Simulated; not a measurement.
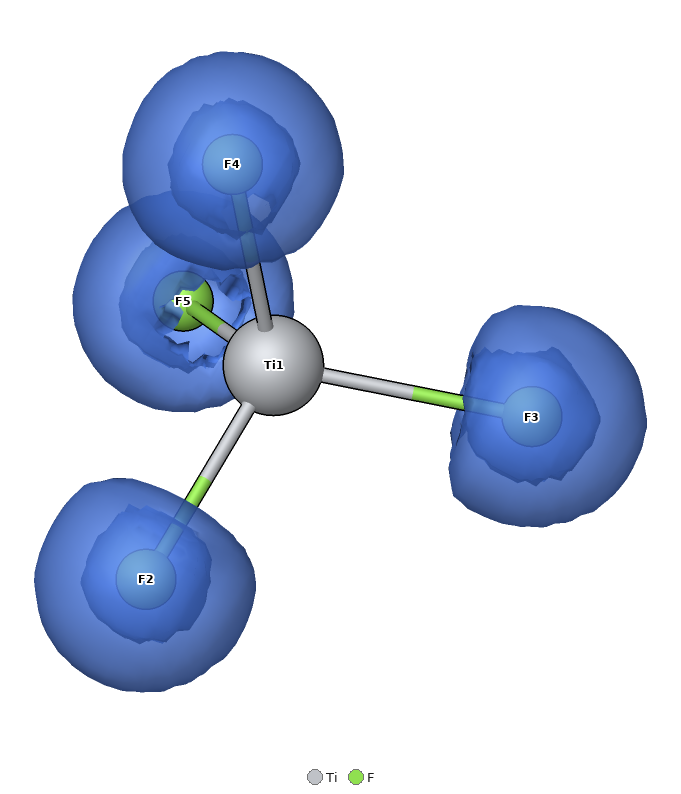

The picture shows: F4Ti. Isosurface of the electron localisation function at 0.8 (blue), seen at a tilt. Core shells and regions of very low density are left out.

The calculation used RKS PBE0-D4/def2-SVP.

Input

```
crystal:
  periodic: [false, false, false]
  atoms:
    - { symbol: Ti, position_ang: [0.0, 0.0, 0.0] }
    - { symbol: F, position_ang: [0.0, 0.0, 1.83] }
    - { symbol: F, position_ang: [1.7257, 0.0, -0.6094] }
    - { symbol: F, position_ang: [-0.8619, 1.4933, -0.6094] }
    - { symbol: F, position_ang: [-0.8619, -1.4933, -0.6094] }
basis:
  gaussian: { orbitals: def2-SVP }
hamiltonian:
  xc: pbe0
  dispersion: d4
relax:
  f_tol: 0.02
  max_steps: 40
output:
  orbitals: {}
```

Run with:

```sh
dft run input.yaml --threads 1 --pin off --max-ram 2048MiB --backend cpu --events-out ev --progress --plain --runs-dir out
```

The fields are those of the run's last geometry, not of the input's.

### What do the ELF domains correspond to?

At this value the surface marks out four regions wrapped around F (the valence shell of each).

Values along some short contacts:
Ti–F (1.73 Å): the ELF peaks at about 0.80 in the valence shell of F, 0.5 Å from its nucleus, and drops to about 0.20 between the two atoms.

The PBE0-D4/def2-SVP relaxation behind this (5 atoms in its input) took 26 s on one thread of Intel Xeon Platinum 8375C (Ice Lake), with a peak memory of 0.2 GiB. The host was shared with other jobs. The program was a development build.
